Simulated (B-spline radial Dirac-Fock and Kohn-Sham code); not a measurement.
Neutral Fm. Level of theory: Dirac partial waves in the static Dirac–Fock field with Furness–McCarthy exchange, no polarisation or absorption; calculated with a radial B-spline solver.

A figure with this caption is to be made: «A map of the Sherman function for elastic electron scattering over angle and energy (one row an energy, not to scale).» What will it show?

The largest polarisation on this grid is S = 0.99 at 79.3 eV and 90°. At the highest energy, 133 keV, the extreme is −0.60 near 130°. The model is rough under about 200 eV.

The result:

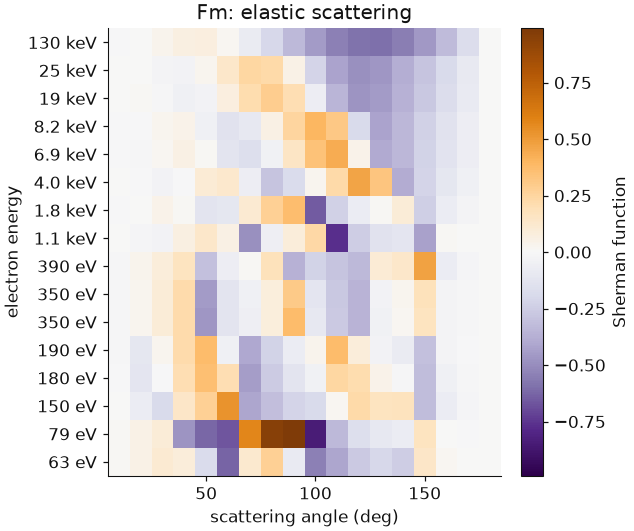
